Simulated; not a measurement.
Run report: Ga$_{3}$AsP$_{2}$, single-point calculation

- system: Ga$_{3}$AsP$_{2}$ (P3m1, 6 atoms in the cell)
- method: DFT, PBE, plane waves, PAW, no spin polarisation

The structure was built on a prototype by a generator; it need not be a known phase. The geometry comes from this level: PBE. It belongs to a series of runs on one base structure; here: volume -3%. Figures and captions count atoms from 1; the log counts them from 0 in places.

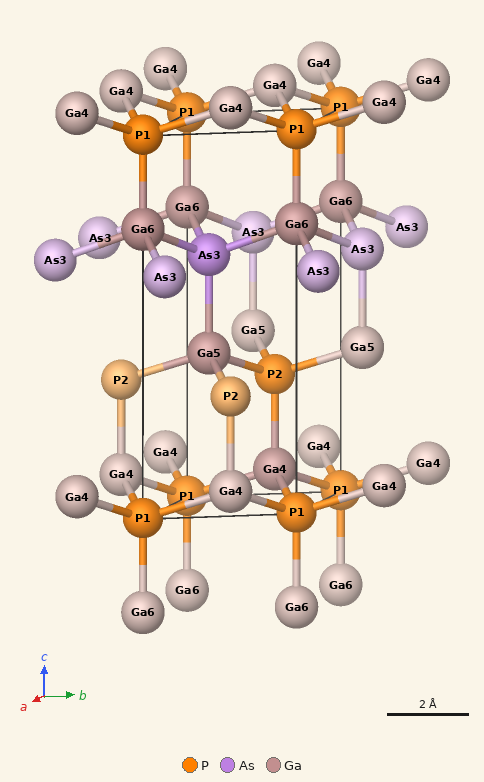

Fig. 1: The structure (ball-and-stick view of the cell of the calculation, seen slightly off an axis; neighbours outside the cell are drawn fainter; atoms are numbered from 1 in the order of the input). An atom can appear more than once, as a periodic image.

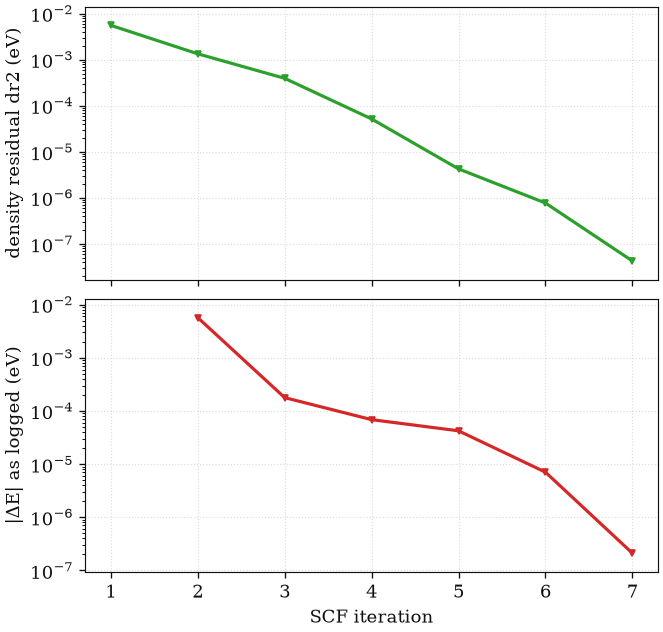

Fig. 2: Convergence of the self-consistent field: density residual dr2 and size of the energy change against the SCF iteration. The residual falls at every step.

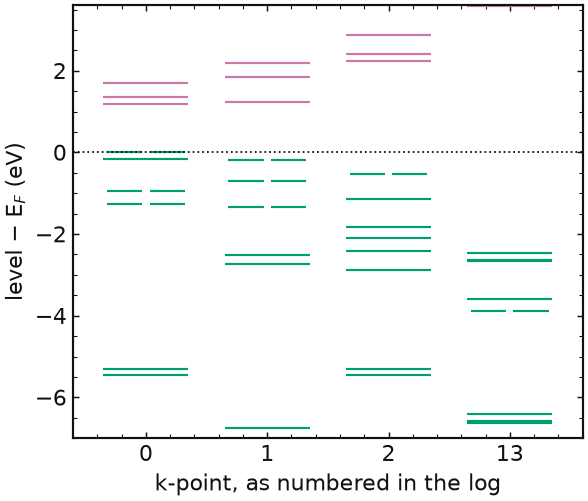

Fig. 3: Kohn–Sham levels near the Fermi level (dotted) at the few k-points that the log prints; levels within 0.02 eV of each other stand side by side. Among these points the highest filled and lowest empty levels are 1.18 eV apart, which is the gap on the mesh.

The input and output of the run follow.

## The input
```yaml
crystal:
  lattice:
    - [3.9084847839, 0.0, 0.0]
    - [-1.954242392, 3.3848471132, 0.0]
    - [0.0, 0.0, 9.5794799839]
  atoms:
    - { symbol: P, position: [0.0, 0.0, 0.0032449226] }
    - { symbol: P, position: [0.3333333333, 0.6666666667, 0.3302120984] }
    - { symbol: As, position: [0.6666666667, 0.3333333333, 0.6662843714] }
    - { symbol: Ga, position: [0.3333333333, 0.6666666667, 0.0833001759] }
    - { symbol: Ga, position: [0.6666666667, 0.3333333333, 0.4099506429] }
    - { symbol: Ga, position: [0.0, 0.0, 0.7570077888] }
kpoints:
  mp_grid: { grid: [6, 6, 2] }
hamiltonian:
  xc: pbe
scf:
  occupations: { method: fixed }
  n_extra_bands: 5
output:
  forces: true
  stress: true
  eigenvalues: true
```

Command:
```bash
dft run input.yaml --threads 2 --pin off --max-ram 3686MiB --backend cpu --events-out ev --progress --plain --runs-dir out
```

## The program's output
```
scf.n_extra_bands = 5 over 32 filled bands (N_el = 64.0): the run solves 37 bands
Engine: dft, x86_64-unknown-linux-gnu
Pseudopotentials: kind: paw
Pseudopotential: P, paw, valence charge 5, recommended cutoff 420 eV (normal), P.paw
Pseudopotential: As, paw, valence charge 15, recommended cutoff 420 eV (normal), As.paw
Pseudopotential: Ga, paw, valence charge 13, recommended cutoff 420 eV (normal), Ga.paw
Functional definition: PBE
  parameter kappa = 0.804
  parameter beta = 0.06672455060314922
  exchange = pbe_x(kappa = kappa, mu = beta*pi^2/3)
  correlation = pbe_c(beta = beta)
Crystal: 6 atoms, lattice volume = 126.733 Å³
Basis set: ecut = 420 eV, 2517 PW (Γ), exchange–correlation on 54×54×144 points (8 copies of the dense FFT grid, shifted against one another)
Bands: 37, of which v1, the nominal top of the filled ones, is band 32 counted from 1 (31 counted from 0)
Symmetry: 6 space group operations
Space group: P3m1 (ITA 156), of the structure as read, at distance tolerance 5.0e-5 Å
k-points: 14 of 72 (time reversal used)
Non-local potential: P, projectors of the file, l = 0: 2, l = 1: 2, l = 2: 2
Non-local potential: As, projectors of the file, l = 0: 2, l = 1: 2, l = 2: 3, l = 3: 1
Non-local potential: Ga, projectors of the file, l = 0: 2, l = 1: 2, l = 2: 3, l = 3: 1
PAW form: soft (Blöchl's): semilocal exchange-correlation on the pseudo side does not see the compensation charge
PAW one-centre angular grid: P, 110 points (default); XC on 64 Gauss nodes
PAW one-centre angular grid: As, 590 points (default); XC on 64 Gauss nodes
PAW one-centre angular grid: Ga, 590 points (default); XC on 64 Gauss nodes
Initial density: superposition of atomic densities (neutral atoms: chi_scale 0, normalization atom), corrected by the library's trained network
Initial wavefunctions: pseudopotential atomic-orbital guess
Functional: x = pbe(κ = 0.804, μ = 0.2195149727645171), c = pbe(β = 0.06672455060314922)
SCF iter   1: F=—  HF=-17718.871395 eV  |F-HF|=—  |Δ(HF+E_count)|=         —  Δρ=1.44e-3  dr2=5.56e-3  ethr=1.77e-3  ⟨swp⟩=5.2  Hψ=1827  notcnv=0  defer=28
preconditioner: auto → Resta (q_TF=auto, 2.435 Å⁻¹)  ε∞=4.2  [insulator: Δε(μ)=1.194 eV  Ē_g=13.618 eV  n_scr=36 (ndim 8)  ℏωp=24.2 eV  f_vac=0.032  ε∞_Penn≈4.2]
SCF iter   2: F=—  HF=-17718.865682 eV  |F-HF|=—  |Δ(HF+E_count)|=   5.71e-3  Δρ=9.52e-4  dr2=1.34e-3  ethr=8.69e-6  ⟨swp⟩=2.9  Hψ=1099  notcnv=0  defer=42
SCF iter   3: F=—  HF=-17718.865504 eV  |F-HF|=—  |Δ(HF+E_count)|=   1.78e-4  Δρ=4.19e-4  dr2=3.93e-4  ethr=2.10e-6  ⟨swp⟩=2.0  Hψ=910  notcnv=0  defer=42
SCF iter   4: F=—  HF=-17718.865573 eV  |F-HF|=—  |Δ(HF+E_count)|=   6.86e-5  Δρ=1.66e-4  dr2=5.16e-5  ethr=6.15e-7  ⟨swp⟩=2.0  Hψ=683  notcnv=0  defer=42
SCF iter   5: F=—  HF=-17718.865615 eV  |F-HF|=—  |Δ(HF+E_count)|=   4.23e-5  Δρ=4.88e-5  dr2=4.24e-6  ethr=8.06e-8  ⟨swp⟩=2.0  Hψ=882  notcnv=0  defer=40
SCF iter   6: F=—  HF=-17718.865622 eV  |F-HF|=—  |Δ(HF+E_count)|=   7.05e-6  Δρ=2.22e-5  dr2=7.69e-7  ethr=6.62e-9  ⟨swp⟩=2.3  Hψ=960  notcnv=0  defer=42
SCF iter   7: F=-17718.865622 eV  HF=-17718.865622 eV  |F-HF|=3.37e-8  |Δ(HF+E_count)|=   2.11e-7  Δρ=6.73e-6  dr2=4.24e-8  ethr=1.56e-10  ⟨swp⟩=12.0  Hψ=3226  notcnv=0
SCF 1 converged in 7 iterations: F = -17718.865622 eV  dr2 = 4.24e-8
  greatest PAW one-centre occupation: 0.999 electrons in one spin orbital (limit 2), on the As atom at site 2 (counted from 0), in its partial waves of l = 2
SCF converged after 7 iterations
Free energy (F): -17718.865622 eV
Harris-Foulkes:  -17718.865622 eV  (|F-HF|=3.37e-8)
Internal energy: -17718.865622 eV  (E = F + TS)
E sigma→0 (E₀):  -17718.865622 eV
Fermi energy:    7.547140 eV
--- Per-component energies (eV) ---
  E_band       = -434.524309
  E_kinetic    = 591.569600
  E_local      = -8874.722808  (includes V_loc(G=0)·N_el)
  E_nonlocal   = 671.895149
  E_hartree    = 4284.952818
  E_xc         = -409.741321
  E_vxc        = -375.192230  (∫ρ·V_xc dr)
  E_paw        = -8941.253625  (= ΣΔE_a)
  E_vpaw       = -1017.977261  (= ΣTr[D̂ρ^β])
  E_aug_tail   = -0.000344  (compensation charges beyond the density's cutoff)
  E_ewald      = -5041.565093
  E_smearing   = -0.000000  (= −TS)
  E_closure    = -0.000000  (closes the sum)
  Σ components = -17718.865622   (vs F -17718.865622, Δ=0.00e0)
--- Forces (eV/Å), atoms counted from 1 ---
  atom   1  P      0.00000000    -0.00000000     0.01256817
  atom   2  P     -0.00000000    -0.00000000     0.01475229
  atom   3  As     0.00000000    -0.00000000    -0.03227873
  atom   4  Ga    -0.00000000     0.00000000    -0.01303694
  atom   5  Ga    -0.00000000     0.00000000     0.00339863
  atom   6  Ga     0.00000000     0.00000000     0.01460689
  max |Σ_I F_I| component: 1.03e-5 eV/Å
--- Stress (GPa, compression-positive) ---
        2.381568      -0.000000       0.000000
       -0.000000       2.381568      -0.000000
        0.000000      -0.000000       2.158199
  P = ⅓ Tr σ = 2.3071 GPa (23.071 kbar)
--- Band table (eV; the first three rows and the last of 14) ---
  k-point 0: bands = ["-27.4171", "-27.4114", "-27.4114", "-27.3999", "-27.3999", "-7.3150", "-7.2750", "-7.2499", "-7.2499", "-7.2237", "-7.2237", "-7.1729", "-7.1729", "-7.1460", "-7.1460", "-7.1354", "-7.0820", "-7.0820", "-7.0054", "-7.0054", "-5.1214", "-3.9778", "-3.7548", "2.0859", "2.2453", "6.2932", "6.2932", "6.6128", "6.6128", "7.3952", "7.5471", "7.5471", "8.7244", "8.9006", "9.2492", "11.2108", "11.2108"]
  k-point 1: bands = ["-27.4171", "-27.4114", "-27.4114", "-27.3999", "-27.3999", "-7.3176", "-7.2707", "-7.2495", "-7.2495", "-7.2240", "-7.2240", "-7.1731", "-7.1731", "-7.1463", "-7.1463", "-7.1379", "-7.0817", "-7.0817", "-7.0054", "-7.0054", "-4.8438", "-4.7094", "-3.1546", "0.8066", "4.8171", "5.0313", "6.2080", "6.2080", "6.8367", "6.8367", "7.3603", "7.3603", "8.7935", "9.3925", "9.7432", "11.6349", "11.6349"]
  k-point 2: bands = ["-27.4168", "-27.4116", "-27.4113", "-27.3999", "-27.3995", "-7.3214", "-7.2800", "-7.2576", "-7.2421", "-7.2231", "-7.2148", "-7.1769", "-7.1716", "-7.1519", "-7.1448", "-7.1343", "-7.0850", "-7.0737", "-7.0101", "-7.0048", "-4.8157", "-3.7118", "-3.4934", "2.0869", "2.2358", "4.6757", "5.1288", "5.4603", "5.7117", "6.4058", "7.0137", "7.0222", "9.7758", "9.9701", "10.4300", "11.2768", "11.7603"]
  k-point 13: bands = ["-27.4159", "-27.4117", "-27.4113", "-27.3991", "-27.3991", "-7.3440", "-7.3081", "-7.2754", "-7.2257", "-7.2036", "-7.2020", "-7.1761", "-7.1759", "-7.1509", "-7.1495", "-7.1430", "-7.0679", "-7.0586", "-7.0110", "-7.0108", "-2.7210", "-2.4713", "-2.4479", "0.9284", "0.9691", "1.1436", "3.6648", "3.6717", "3.9605", "4.8907", "4.9206", "5.0827", "11.1264", "11.2227", "11.2671", "11.8435", "11.8532"]
```

## Key numbers

```json
{"quantity": "outcome", "value": "converged"}
{"quantity": "space group (tolerance 0.01 Å)", "value": "P3m1 (156)"}
{"quantity": "electrons treated", "value": "64"}
{"quantity": "free energy", "value": "−17718.8656 eV"}
{"quantity": "Fermi energy", "value": "7.547 eV"}
{"quantity": "gap on the k-point mesh", "value": "1.18 eV"}
{"quantity": "pressure", "value": "2.31 GPa"}
{"quantity": "largest force (length of the vector)", "value": "0.032 eV/Å"}
{"quantity": "hardware", "value": "2 threads of Intel Xeon (Granite Rapids), 16 GiB of memory available, shared host"}
{"quantity": "wall time", "value": "1.5 s (CPU time 2.9 s)"}
{"quantity": "peak memory", "value": "0.4 GiB"}
```
